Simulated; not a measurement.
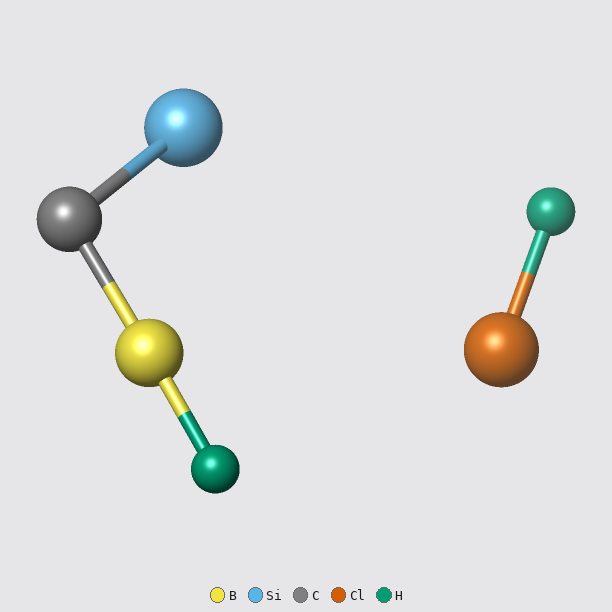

(Drawn from a calculation with the program.)

Ball-and-stick drawing of a structure.

### Give the formula.

CH₂BClSi, 6 atoms: 1 carbon, 2 hydrogen, 1 boron, 1 chlorine and 1 silicon. Judged by distances it falls into 2 fragments: CHBSi, HCl.

### How many atoms are distinct by symmetry?

6: 1 B, 1 Si, 1 C, 1 Cl, 1 H, 1 H.

### Count the bonded pairs by element.

1 C–B, 1 C–Si, 1 Cl–H, 1 B–H. Sticks follow a distance rule.

### What is the point group of this geometry?

C1.

Time and hardware: the run behind this (6 atoms in its input) took 1.9 min (wall time) on 2 threads of Intel Xeon Platinum 8175M. The host was shared with other jobs. The program was a development build.
